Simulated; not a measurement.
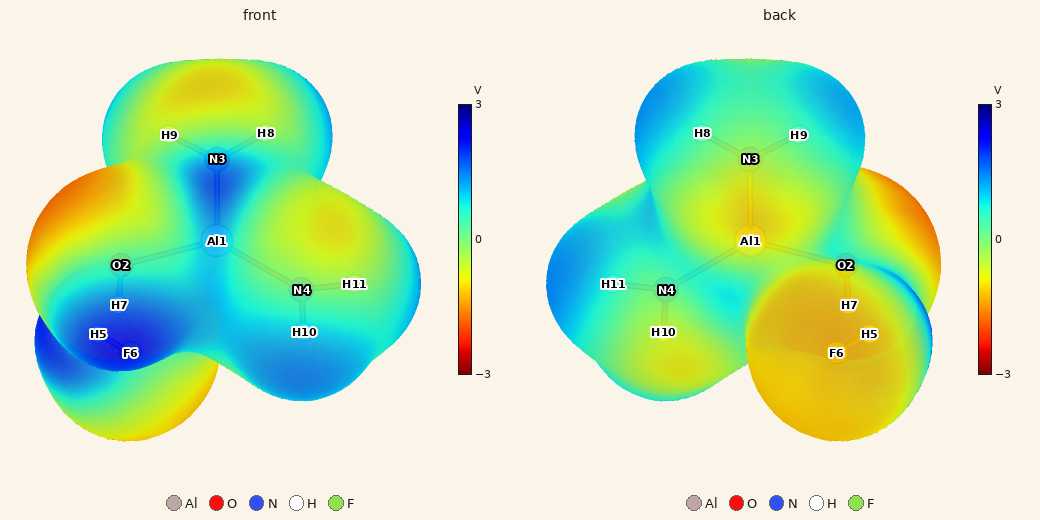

Figure 1: AlH5N2O···HF. The molecular electrostatic potential painted on the density surface at 0.002 e/bohr³, seen from the front and from behind; the colour scale runs from red (negative) to blue (positive).

Not at a stationary point (largest force 1.8 eV/Å).

These are results of RKS r2SCAN-D4/def2-SVP, not measurements.

```
atom    x (Å)    y (Å)    z (Å)
  Al  -0.0699  -0.3986  -0.1505
   O   1.7318  -0.2537  -0.3133
   N  -0.9581   0.0806  -1.5948
   N  -0.8117  -1.1175   1.2859
   H   1.5768   1.9248   0.2581
   F   0.9063   2.4034   0.6543
   H   2.2667  -0.6071   0.4033
   H  -1.9571  -0.0223  -1.7343
   H  -0.5554   0.5835  -2.3785
   H  -0.3228  -1.5060   2.0849
   H  -1.8067  -1.0873   1.4850
```

Which sites attract a positive test charge, and which a negative one?

Answer. A positive charge is drawn to the negative regions and a negative charge to the positive ones. The most negative region (about −1.7 V) lies over O2, the most positive (about +2.1 V) over H5 and H7. O2 is a likely acceptor of a hydrogen bond.

Time and hardware: the r2SCAN-D4/def2-SVP relaxation behind this (11 atoms in its input) took 31 s on 4 threads of Arm Neoverse N1, with a peak memory of 0.19 GiB. The host was shared with other jobs. The program was a development build.
